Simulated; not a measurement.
## Molecular dynamics, with input and output: NbP$_{3}$

NbP$_{3}$ (disordered cell, 4 atoms in the cell), set up with DFT, PBE, plane waves, PAW.

The structure is a generated disordered packing, not a quenched model of a glass.

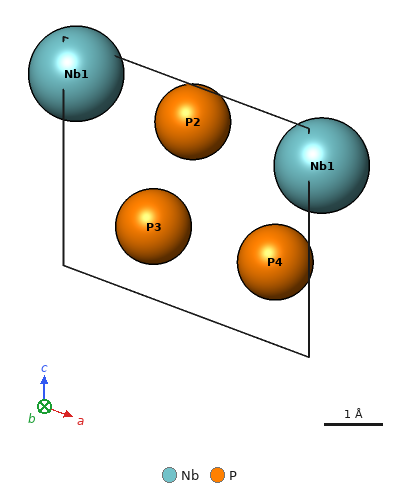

Fig. 1: The structure as given in the input (spheres-only view of the cell of the calculation, along the b axis; atoms are numbered from 1 in the order of the input).

### The input
```yaml
crystal:
  lattice:
    - [4.542656, 0.09542, -0.89869]
    - [0.634886, 3.752891, 0.161733]
    - [-0.481319, 0.759217, 3.966036]
  atoms:
    - { symbol: NBx, position: [0.05209, 0.168302, 0.858813] }
    - { symbol: P, position: [0.526818, 0.641872, 0.839307] }
    - { symbol: P, position: [0.36673, 0.489293, 0.317239] }
    - { symbol: P, position: [0.862811, 0.817789, 0.360571] }
kpoints:
  mp_grid: { grid: [4, 4, 4] }
magnetization:
  spin_polarized: false
scf:
  occupations: { method: fermi_dirac, width: 0.05 }
  max_iter: 60
hamiltonian:
  pseudopotentials: { kind: paw }
  xc: pbe
basis:
  ecutwfc: 420
md:
  timestep: 1.5
  n_steps: 8
  ensemble: npt_langevin
  temperature: 100.0
  initial_velocities: maxwell_boltzmann
  seed: 376433
  pressure: 0.0
```

Run as:
```bash
dft run input.yaml --threads 2 --pin off --max-ram 2560MiB --backend cpu --events-out ev --progress --plain --runs-dir out
```

### Log
```
Error: YAML parse error: error: line 7 column 17: `NBx` is not an element symbol (H … Og, case-exact)
 --> <input>:7:17
  |
5 |     - [-0.481319, 0.759217, 3.966036]
6 |   atoms:
7 |     - { symbol: NBx, position: [0.05209, 0.168302, 0.858813] }
  |                 ^ `NBx` is not an element symbol (H … Og, case-exact)
8 |     - { symbol: P, position: [0.526818, 0.641872, 0.839307] }
9 |     - { symbol: P, position: [0.36673, 0.489293, 0.317239] }
  |
```

### What the run reported

```csv
quantity,value
outcome,refused by the program
hardware,"2 threads of Arm Neoverse V2, 24 GiB of memory available, shared host"
```

### Diagnosis

The input was spoiled on purpose: an unknown element (`crystal.atoms[0].symbol`). The program refused the input: “YAML parse error: error: line 7 column 17: `NBx` is not an element symbol (H … Og, case-exact) --> <input>:7:17 | 5 | - [-0.481319, 0.759217, 3.966036] 6 | atoms: 7 | - { symbol: NBx, position: [0.05209, 0.168302, 0.858813] } | ^ `NBx` is not an element symbol (H … Og, case-exact) 8 | - { symbol: P, position: …”

The run behind this (4 atoms in its input) lasted 0.01 s of wall time on 2 threads of Arm Neoverse V2. The machine was shared, and the program was a development build.
